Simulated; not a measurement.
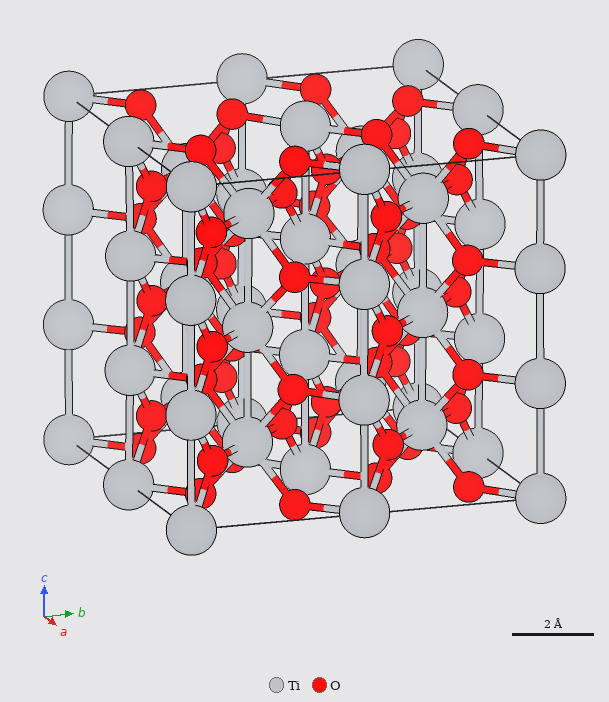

*The input geometry (ball-and-stick view of the cell of the calculation, seen slightly off an axis). An atom can appear more than once, as a periodic image.*

## Ti₂₄O₄₇ (charge +2): geometry relaxation (part 1 of 2)

Ti₂₄O₄₇ (defect cell, 71 atoms in the cell, total charge +2), computed with DFT, PBEsol, PAW, plane waves.

**Input**
```yaml
crystal:
  lattice:
    - [9.182828, 0.000000, 0.000000]
    - [0.000000, 9.182828, 0.000000]
    - [0.000000, 0.000000, 8.816612]
  atoms:
    - { symbol: Ti, position: [0.001826, 0.000905, 0.999422] }
    - { symbol: Ti, position: [0.999031, 0.000624, 0.333530] }
    - { symbol: Ti, position: [0.997490, 0.000499, 0.667762] }
    - { symbol: Ti, position: [0.000832, 0.496975, 0.004198] }
    - { symbol: Ti, position: [0.996727, 0.497239, 0.331074] }
    - { symbol: Ti, position: [0.998103, 0.497234, 0.668242] }
    - { symbol: Ti, position: [0.501220, 0.996891, 0.999772] }
    - { symbol: Ti, position: [0.501053, 0.001185, 0.332957] }
    - { symbol: Ti, position: [0.500362, 0.002939, 0.665584] }
    - { symbol: Ti, position: [0.502594, 0.502224, 0.998192] }
    - { symbol: Ti, position: [0.501280, 0.500505, 0.331998] }
    - { symbol: Ti, position: [0.502652, 0.502469, 0.669812] }
    - { symbol: Ti, position: [0.246891, 0.250585, 0.164830] }
    - { symbol: Ti, position: [0.247957, 0.248828, 0.500323] }
    - { symbol: Ti, position: [0.252245, 0.249566, 0.831834] }
    - { symbol: Ti, position: [0.249474, 0.749000, 0.163426] }
    - { symbol: Ti, position: [0.249443, 0.750820, 0.504611] }
    - { symbol: Ti, position: [0.247986, 0.751696, 0.834976] }
    - { symbol: Ti, position: [0.749621, 0.249664, 0.166401] }
    - { symbol: Ti, position: [0.751658, 0.249706, 0.501445] }
    - { symbol: Ti, position: [0.749825, 0.253885, 0.831738] }
    - { symbol: Ti, position: [0.752752, 0.747842, 0.170547] }
    - { symbol: Ti, position: [0.750312, 0.750967, 0.497795] }
    - { symbol: Ti, position: [0.753170, 0.751922, 0.831067] }
    - { symbol: O, position: [0.154175, 0.152742, 0.999575] }
    - { symbol: O, position: [0.150152, 0.151836, 0.336886] }
    - { symbol: O, position: [0.151170, 0.154918, 0.668032] }
    - { symbol: O, position: [0.154952, 0.653344, 0.999695] }
    - { symbol: O, position: [0.154950, 0.653122, 0.335008] }
    - { symbol: O, position: [0.150762, 0.651708, 0.658731] }
    - { symbol: O, position: [0.655226, 0.148836, 0.000359] }
    - { symbol: O, position: [0.656646, 0.151326, 0.333534] }
    - { symbol: O, position: [0.652001, 0.153471, 0.671171] }
    - { symbol: O, position: [0.651659, 0.653809, 0.998409] }
    - { symbol: O, position: [0.648658, 0.654972, 0.334098] }
    - { symbol: O, position: [0.651375, 0.648553, 0.667141] }
    - { symbol: O, position: [0.347871, 0.347221, 0.006922] }
    - { symbol: O, position: [0.346399, 0.346467, 0.331331] }
    - { symbol: O, position: [0.348022, 0.346496, 0.665621] }
    - { symbol: O, position: [0.349016, 0.849440, 0.998924] }
    - { symbol: O, position: [0.348112, 0.843024, 0.331242] }
    - { symbol: O, position: [0.346128, 0.848321, 0.668684] }
    - { symbol: O, position: [0.850561, 0.350284, 0.001119] }
    - { symbol: O, position: [0.846287, 0.347141, 0.335483] }
    - { symbol: O, position: [0.846167, 0.351349, 0.662579] }
    - { symbol: O, position: [0.848411, 0.848885, 0.006334] }
    - { symbol: O, position: [0.850683, 0.846029, 0.334210] }
    - { symbol: O, position: [0.847109, 0.846276, 0.666012] }
    - { symbol: O, position: [0.098434, 0.404250, 0.169759] }
    - { symbol: O, position: [0.098887, 0.402041, 0.499946] }
    - { symbol: O, position: [0.096146, 0.400371, 0.836456] }
    - { symbol: O, position: [0.097101, 0.900210, 0.169077] }
    - { symbol: O, position: [0.095453, 0.906433, 0.498117] }
    - { symbol: O, position: [0.097164, 0.902099, 0.833354] }
    - { symbol: O, position: [0.593979, 0.403066, 0.164675] }
    - { symbol: O, position: [0.597701, 0.401250, 0.838478] }
    - { symbol: O, position: [0.598695, 0.900167, 0.165305] }
    - { symbol: O, position: [0.596630, 0.899542, 0.503756] }
    - { symbol: O, position: [0.600569, 0.901930, 0.831451] }
    - { symbol: O, position: [0.398546, 0.098629, 0.163916] }
    - { symbol: O, position: [0.404356, 0.097986, 0.501066] }
    - { symbol: O, position: [0.401369, 0.097614, 0.833636] }
    - { symbol: O, position: [0.405285, 0.597022, 0.160617] }
    - { symbol: O, position: [0.399295, 0.595606, 0.504741] }
    - { symbol: O, position: [0.404388, 0.597325, 0.837598] }
    - { symbol: O, position: [0.900669, 0.097116, 0.165964] }
    - { symbol: O, position: [0.902468, 0.095457, 0.498857] }
    - { symbol: O, position: [0.902588, 0.092969, 0.832297] }
    - { symbol: O, position: [0.902344, 0.599382, 0.166575] }
    - { symbol: O, position: [0.901676, 0.597236, 0.498169] }
    - { symbol: O, position: [0.901149, 0.594452, 0.831356] }
  symmetry: { detect: false }
kpoints:
  mp_grid: { grid: [1, 1, 1], shift: [0.25, 0.25, 0.25] }
hamiltonian:
  xc: pbesol
total_charge: 2
scf:
  occupations: { method: fermi_dirac, width: 0.01 }
relax:
  f_tol: 0.03
  max_steps: 80
  escape_saddle: false
  adjacent_minimum: "off"
output:
  forces: true
  eigenvalues: true
  populations: true
  charged_corrections: { epsilon: 100 }
  write_density: true
  write_potential: true
  elf: true
  volumetric_format: npy
```

Machine: 1 × NVIDIA H100 80GB HBM3, 4 threads of AMD EPYC, 45 GiB of memory available, shared host.

Launch command:
```bash
dft run in.yaml --threads 4 --pin off --max-ram 42750MiB --runs-dir r --events-out ev --progress --plain --backend cuda --devices 0, --max-vram 37GiB
```

**The program's output**
```
Pseudopotentials: kind: paw
Functional definition: PBEsol
  exchange = pbesol_x
  correlation = pbesol_c
Crystal: 71 atoms, lattice volume = 743.455 Å³
Basis set: ecut = 420 eV, 14577 PW (Γ), exchange–correlation on 128×128×120 points (8 copies of the dense FFT grid, shifted against one another)
Bands: 355, of which v1, the nominal top of the filled ones, is band 284 counted from 1 (283 counted from 0)
Symmetry: 1 space group operations
k-points: 1
Non-local potential: Ti, projectors of the file, l = 0: 3, l = 1: 2, l = 2: 3, l = 3: 1
Non-local potential: O, projectors of the file, l = 0: 2, l = 1: 2, l = 2: 1
PAW form: soft (Blöchl's): semilocal exchange-correlation on the pseudo side does not see the compensation charge
PAW frozen core: Ti, regenerated for the run's functional, and the local potential with it (the file was generated under x = pbe(κ = 0.804, μ = 0.2195149727645171), c = pbe(β = 0.06672455060314922))
PAW frozen core: O, regenerated for the run's functional, and the local potential with it (the file was generated under x = pbe(κ = 0.804, μ = 0.2195149727645171), c = pbe(β = 0.06672455060314922))
PAW one-centre angular grid: Ti, 590 points (default); XC on 64 Gauss nodes
PAW one-centre angular grid: O, 110 points (default); XC on 64 Gauss nodes
Initial density: superposition of atomic densities (neutral atoms scaled as one to the charged cell's electrons: chi_scale 0, normalization atom), corrected by the library's trained network
Initial wavefunctions: pseudopotential atomic-orbital guess
Functional: x = pbesol(κ = 0.804, μ = 0.12345679012345678), c = pbesol(β = 0.046)
SCF iter   1: F=—  HF=-85851.968274 eV  |F-HF|=—  |Δ(HF+E_count)|=         —  Δρ=1.97e-2  dr2=4.13e0  ethr=1.77e-3  ⟨swp⟩=5.0  Hψ=1264  notcnv=0  defer=23
preconditioner: auto → Resta (q_TF=auto, 2.609 Å⁻¹)  ε∞=9.2  [insulator: Δε(μ)=1.360 eV  Ē_g=9.218 eV  σ=0.010 eV  W_gap=1.00  n_scr=234 (ndim 8)  ℏωp=26.4 eV  f_vac=0.017  D(μ)=0.00/eV (n_scr^D=0)  ε∞_Penn≈9.2]
SCF iter   2: F=—  HF=-85851.416752 eV  |F-HF|=—  |Δ(HF+E_count)|=   5.52e-1  Δρ=1.08e-2  dr2=1.19e0  ethr=7.27e-4  ⟨swp⟩=3.0  Hψ=603  notcnv=0  defer=64
SCF iter   3: F=—  HF=-85851.267455 eV  |F-HF|=—  |Δ(HF+E_count)|=   1.49e-1  Δρ=3.72e-3  dr2=3.26e-1  ethr=2.10e-4  ⟨swp⟩=2.0  Hψ=438  notcnv=0  defer=64
SCF iter   4: F=—  HF=-85851.211975 eV  |F-HF|=—  |Δ(HF+E_count)|=   5.55e-2  Δρ=2.30e-3  dr2=1.21e-1  ethr=5.74e-5  ⟨swp⟩=3.0  Hψ=589  notcnv=0  defer=64
SCF iter   5: F=—  HF=-85851.195811 eV  |F-HF|=—  |Δ(HF+E_count)|=   1.62e-2  Δρ=1.19e-3  dr2=1.29e-2  ethr=2.14e-5  ⟨swp⟩=5.0  Hψ=569  notcnv=0  defer=64
SCF iter   6: F=—  HF=-85851.190751 eV  |F-HF|=—  |Δ(HF+E_count)|=   5.06e-3  Δρ=5.39e-4  dr2=2.58e-3  ethr=2.27e-6  ⟨swp⟩=2.0  Hψ=622  notcnv=0  defer=64
SCF iter   7: F=—  HF=-85851.190897 eV  |F-HF|=—  |Δ(HF+E_count)|=   1.46e-4  Δρ=1.85e-4  dr2=3.40e-4  ethr=4.54e-7  ⟨swp⟩=2.0  Hψ=554  notcnv=0  defer=64
SCF iter   8: F=—  HF=-85851.190995 eV  |F-HF|=—  |Δ(HF+E_count)|=   9.77e-5  Δρ=1.18e-4  dr2=1.15e-4  ethr=5.99e-8  ⟨swp⟩=2.0  Hψ=564  notcnv=0  defer=64
SCF iter   9: F=—  HF=-85851.191008 eV  |F-HF|=—  |Δ(HF+E_count)|=   1.31e-5  Δρ=5.23e-5  dr2=2.42e-5  ethr=2.03e-8  ⟨swp⟩=2.0  Hψ=574  notcnv=0  defer=64
SCF iter  10: F=-85851.191009 eV  HF=-85851.191010 eV  |F-HF|=9.78e-7  |Δ(HF+E_count)|=   2.29e-6  Δρ=2.28e-5  dr2=4.80e-6  ethr=3.96e-9  ⟨swp⟩=15.0  Hψ=3233  notcnv=0
SCF 1 converged in 10 iterations: F = -85851.191009 eV  dr2 = 4.80e-6
  greatest PAW one-centre occupation: 0.999 electrons in one spin orbital (limit 2), on the Ti atom at site 1 (counted from 0), in its partial waves of l = 0
relax step   1: F+E_penalty+E_count = -85851.19100906 eV  Δ(F+E_penalty+E_count) = +0.000e0 eV  max|allowed force component| = 4.122e0 eV/Å  Δτ_max = 0.0000 Å  (10 SCF iters, dr2 threshold 2.25e-5 eV, accepted)
Initial density: handed on by an earlier stage of this run
Initial wavefunctions: those handed on with the density
iter 1 solved again at ethr=1.27e-4 eV; its pass at ethr=3.10e-3 eV (dr2=7.24e-1 eV) is discarded
SCF iter   1: F=—  HF=-85853.790813 eV  |F-HF|=—  |Δ(HF+E_count)|=         —  Δρ=1.23e-2  dr2=7.40e-1  ethr=1.27e-4  ⟨swp⟩=1.0  Hψ=1144  notcnv=0  defer=62
preconditioner: auto → Resta (q_TF=auto, 2.609 Å⁻¹)  ε∞=8.7  [insulator: Δε(μ)=1.953 eV  Ē_g=9.488 eV  σ=0.010 eV  W_gap=1.00  n_scr=234 (ndim 8)  ℏωp=26.4 eV  f_vac=0.024  D(μ)=0.00/eV (n_scr^D=0)  ε∞_Penn≈8.7]
SCF iter   2: F=—  HF=-85853.671416 eV  |F-HF|=—  |Δ(HF+E_count)|=   1.19e-1  Δρ=6.06e-3  dr2=1.34e-1  ethr=1.27e-4  ⟨swp⟩=5.0  Hψ=574  notcnv=0  defer=62
SCF iter   3: F=—  HF=-85853.658792 eV  |F-HF|=—  |Δ(HF+E_count)|=   1.26e-2  Δρ=2.71e-3  dr2=4.70e-2  ethr=2.36e-5  ⟨swp⟩=5.0  Hψ=579  notcnv=0  defer=62
SCF iter   4: F=—  HF=-85853.645538 eV  |F-HF|=—  |Δ(HF+E_count)|=   1.33e-2  Δρ=8.19e-4  dr2=4.83e-3  ethr=8.27e-6  ⟨swp⟩=4.0  Hψ=627  notcnv=0  defer=62
SCF iter   5: F=—  HF=-85853.644971 eV  |F-HF|=—  |Δ(HF+E_count)|=   5.67e-4  Δρ=3.73e-4  dr2=1.22e-3  ethr=8.50e-7  ⟨swp⟩=3.0  Hψ=592  notcnv=0  defer=62
SCF iter   6: F=—  HF=-85853.644854 eV  |F-HF|=—  |Δ(HF+E_count)|=   1.16e-4  Δρ=1.60e-4  dr2=2.46e-4  ethr=2.14e-7  ⟨swp⟩=2.0  Hψ=434  notcnv=0  defer=62
SCF iter   7: F=-85853.644833 eV  HF=-85853.644845 eV  |F-HF|=1.20e-5  |Δ(HF+E_count)|=   9.81e-6  Δρ=7.55e-5  dr2=5.57e-5  ethr=1.76e-8  ⟨swp⟩=16.0  Hψ=3333  notcnv=0
relax step   2: F+E_penalty+E_count = -85853.64483256 eV  Δ(F+E_penalty+E_count) = -2.454e0 eV  max|allowed force component| = 1.497e0 eV/Å  Δτ_max = 0.1894 Å  (7 SCF iters, dr2 threshold 1.00e-4 eV, accepted)
preconditioner: auto → Resta (q_TF=auto, 2.609 Å⁻¹)  ε∞=8.7  [insulator: Δε(μ)=2.169 eV  Ē_g=9.513 eV  σ=0.010 eV  W_gap=1.00  n_scr=234 (ndim 8)  ℏωp=26.4 eV  f_vac=0.025  D(μ)=0.00/eV (n_scr^D=0)  ε∞_Penn≈8.7]
relax step   3: F+E_penalty+E_count = -85854.27351346 eV  Δ(F+E_penalty+E_count) = -6.287e-1 eV  max|allowed force component| = 4.897e-1 eV/Å  Δτ_max = 0.2000 Å  (7 SCF iters, dr2 threshold 1.00e-4 eV, accepted)
preconditioner: auto → Resta (q_TF=auto, 2.609 Å⁻¹)  ε∞=8.7  [insulator: Δε(μ)=2.202 eV  Ē_g=9.513 eV  σ=0.010 eV  W_gap=1.00  n_scr=234 (ndim 8)  ℏωp=26.4 eV  f_vac=0.025  D(μ)=0.00/eV (n_scr^D=0)  ε∞_Penn≈8.7]
relax step   4: F+E_penalty+E_count = -85854.39548456 eV  Δ(F+E_penalty+E_count) = -1.220e-1 eV  max|allowed force component| = 9.340e-2 eV/Å  Δτ_max = 0.0411 Å  (7 SCF iters, dr2 threshold 2.57e-5 eV, accepted)
SCF iter   1: F=—  HF=-85854.406332 eV  |F-HF|=—  |Δ(HF+E_count)|=         —  Δρ=2.60e-3  dr2=2.79e-2  ethr=6.14e-5  ⟨swp⟩=3.0  Hψ=682  notcnv=0  defer=64
preconditioner: auto → Resta (q_TF=auto, 2.609 Å⁻¹)  ε∞=8.7  [insulator: Δε(μ)=2.215 eV  Ē_g=9.519 eV  σ=0.010 eV  W_gap=1.00  n_scr=234 (ndim 8)  ℏωp=26.4 eV  f_vac=0.025  D(μ)=0.00/eV (n_scr^D=0)  ε∞_Penn≈8.7]
SCF iter   2: F=—  HF=-85854.400745 eV  |F-HF|=—  |Δ(HF+E_count)|=   5.59e-3  Δρ=1.38e-3  dr2=7.83e-3  ethr=4.91e-6  ⟨swp⟩=2.0  Hψ=416  notcnv=0  defer=64
SCF iter   3: F=—  HF=-85854.402757 eV  |F-HF|=—  |Δ(HF+E_count)|=   2.01e-3  Δρ=7.44e-4  dr2=4.01e-3  ethr=1.38e-6  ⟨swp⟩=2.0  Hψ=553  notcnv=0  defer=64
SCF iter   4: F=—  HF=-85854.405135 eV  |F-HF|=—  |Δ(HF+E_count)|=   2.38e-3  Δρ=1.43e-4  dr2=1.08e-4  ethr=7.06e-7  ⟨swp⟩=2.0  Hψ=481  notcnv=0  defer=64
SCF iter   5: F=—  HF=-85854.398524 eV  |F-HF|=—  |Δ(HF+E_count)|=   6.61e-3  Δρ=7.64e-5  dr2=3.80e-5  ethr=1.90e-8  ⟨swp⟩=2.0  Hψ=479  notcnv=0  defer=64
SCF iter   6: F=—  HF=-85854.401507 eV  |F-HF|=—  |Δ(HF+E_count)|=   2.98e-3  Δρ=2.60e-5  dr2=4.92e-6  ethr=6.70e-9  ⟨swp⟩=2.0  Hψ=432  notcnv=0  defer=64
SCF iter   7: F=—  HF=-85854.401508 eV  |F-HF|=—  |Δ(HF+E_count)|=   1.15e-7  Δρ=1.10e-5  dr2=9.45e-7  ethr=8.66e-10  ⟨swp⟩=2.0  Hψ=478  notcnv=0  defer=64
SCF iter   8: F=—  HF=-85854.401508 eV  |F-HF|=—  |Δ(HF+E_count)|=   1.98e-7  Δρ=6.13e-6  dr2=2.95e-7  ethr=1.66e-10  ⟨swp⟩=2.0  Hψ=479  notcnv=0  defer=64
SCF iter   9: F=-85854.401508 eV  HF=-85854.401508 eV  |F-HF|=4.87e-9  |Δ(HF+E_count)|=   2.01e-8  Δρ=2.19e-6  dr2=4.29e-8  ethr=1.76e-11  ⟨swp⟩=16.0  Hψ=3342  notcnv=0
SCF 5 converged in 9 iterations: F = -85854.401508 eV  dr2 = 4.29e-8
  greatest PAW one-centre occupation: 0.999 electrons in one spin orbital (limit 2), on the Ti atom at site 2 (counted from 0), in its partial waves of l = 0
relax step   5: F+E_penalty+E_count = -85854.40150771 eV  Δ(F+E_penalty+E_count) = -6.023e-3 eV  max|allowed force component| = 3.492e-2 eV/Å  Δτ_max = 0.0314 Å  (9 SCF iters, accepted)
SCF iter   1: F=—  HF=-85854.400058 eV  |F-HF|=—  |Δ(HF+E_count)|=         —  Δρ=5.33e-4  dr2=1.60e-3  ethr=2.28e-6  ⟨swp⟩=2.0  Hψ=679  notcnv=0  defer=64
preconditioner: auto → Resta (q_TF=auto, 2.609 Å⁻¹)  ε∞=8.7  [insulator: Δε(μ)=2.218 eV  Ē_g=9.519 eV  σ=0.010 eV  W_gap=1.00  n_scr=234 (ndim 8)  ℏωp=26.4 eV  f_vac=0.025  D(μ)=0.00/eV (n_scr^D=0)  ε∞_Penn≈8.7]
SCF iter   2: F=—  HF=-85854.399752 eV  |F-HF|=—  |Δ(HF+E_count)|=   3.06e-4  Δρ=2.76e-4  dr2=3.42e-4  ethr=2.82e-7  ⟨swp⟩=1.0  Hψ=409  notcnv=0  defer=64
SCF iter   3: F=—  HF=-85854.399697 eV  |F-HF|=—  |Δ(HF+E_count)|=   5.56e-5  Δρ=1.34e-4  dr2=1.23e-4  ethr=6.03e-8  ⟨swp⟩=2.0  Hψ=478  notcnv=0  defer=64
SCF iter   4: F=—  HF=-85854.399678 eV  |F-HF|=—  |Δ(HF+E_count)|=   1.82e-5  Δρ=3.48e-5  dr2=8.23e-6  ethr=2.17e-8  ⟨swp⟩=2.0  Hψ=473  notcnv=0  defer=64
SCF iter   5: F=—  HF=-85854.402631 eV  |F-HF|=—  |Δ(HF+E_count)|=   2.95e-3  Δρ=1.61e-5  dr2=1.48e-6  ethr=1.45e-9  ⟨swp⟩=2.0  Hψ=479  notcnv=0  defer=64
SCF iter   6: F=—  HF=-85854.402631 eV  |F-HF|=—  |Δ(HF+E_count)|=   1.70e-7  Δρ=7.72e-6  dr2=4.32e-7  ethr=2.60e-10  ⟨swp⟩=2.0  Hψ=478  notcnv=0  defer=64
SCF iter   7: F=-85854.402631 eV  HF=-85854.402631 eV  |F-HF|=4.09e-9  |Δ(HF+E_count)|=   2.56e-9  Δρ=2.54e-6  dr2=5.53e-8  ethr=1.76e-11  ⟨swp⟩=10.0  Hψ=2500  notcnv=0
SCF 6 converged in 7 iterations: F = -85854.402631 eV  dr2 = 5.53e-8
relax step   6: F+E_penalty+E_count = -85854.40263086 eV  Δ(F+E_penalty+E_count) = -1.123e-3 eV  max|allowed force component| = 1.921e-2 eV/Å  Δτ_max = 0.0051 Å  (7 SCF iters, accepted)
```

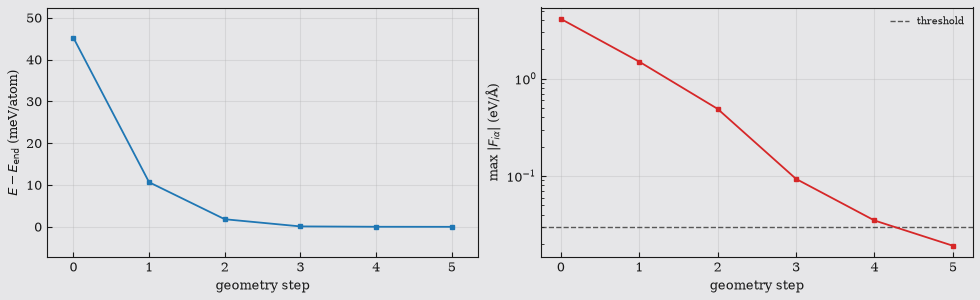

*Progress of the relaxation, step by step (the first geometry is step 0 here and step 1 in the log).*

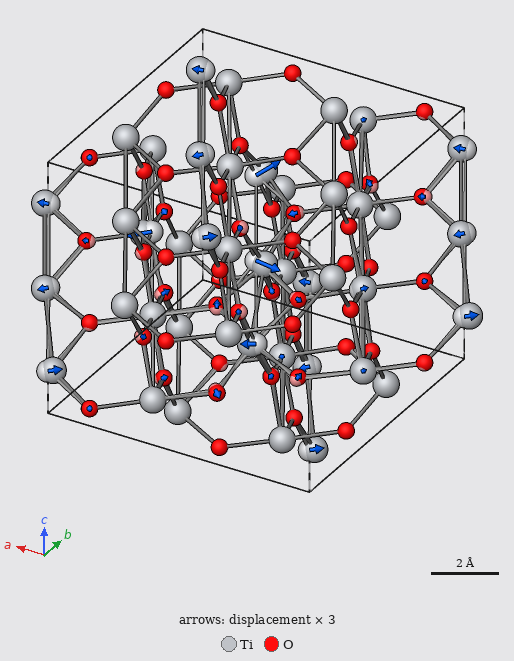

*Start (faint) and end (solid) with the displacements as blue arrows, magnified 3 times (ball-and-stick view of the cell of the calculation (origin shifted), seen at an oblique angle).*

Over 5 geometry steps the energy falls by 45.2 meV per atom. The largest force component goes from 4.1 to 0.019 eV/Å. The largest moves, 0.30 Å, are those of Ti11 and Ti12. Largest moves by element: Ti 0.30 Å, O 0.12 Å. The cell stays as it was. Among the contacts that change: Ti11–Ti12 2.978 → 3.285 Å, Ti20–O67 1.981 → 1.772 Å, Ti11–O63 1.961 → 1.756 Å, Ti12–O65 1.939 → 1.756 Å. Among the angles that change: Ti11–O64–Ti12 98.7° → 121.1°, Ti10–Ti12–O64 138.7° → 159.2°, Ti10–Ti11–O64 139.9° → 159.3°. (Atoms are counted from 1 in the order of the input.)

Run time: the PBEsol relaxation behind this (71 atoms in its input) took 8.6 s on one NVIDIA H100 GPU, with 4 threads of AMD EPYC 7R13. The machine was shared, and the program was a development build.
